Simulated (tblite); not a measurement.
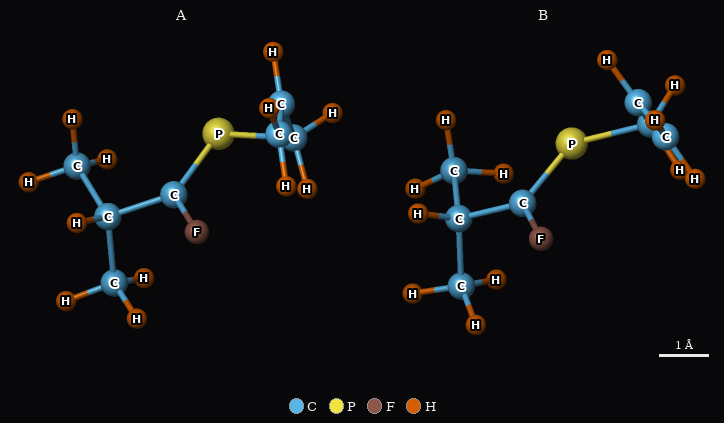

Two geometries of C7H12FP, drawn at one scale. One is the start of a relaxation, the other its converged end. The picture is a ball-and-stick view, seen from a free direction.

The calculation used tblite 0.8.0, GFN2-xTB geometry optimisation, gas phase. 

Q: Which geometry has the lower energy?

A: Structure A is the relaxed one. An H atom moves most after the best rigid fit: 1.04 Å. By element the largest moves are H 1.04 Å, C 0.51 Å, F 0.50 Å, P 0.39 Å. Some distances before and after: C–P 2.756 → 3.056 Å, C–C 1.365 → 1.320 Å, C–H 1.127 → 1.088 Å, C–P 1.852 → 1.880 Å. Among the angles between lasting bonds that change: C–P–C 120.8° → 100.6°, H–C–H 125.0° → 116.5°, C–C–H 122.2° → 115.3°. After 161 geometry steps the energy has fallen by 97.4 kJ/mol. The run took 1.2 s on 1 thread of Arm Neoverse V2, with other jobs on the host.
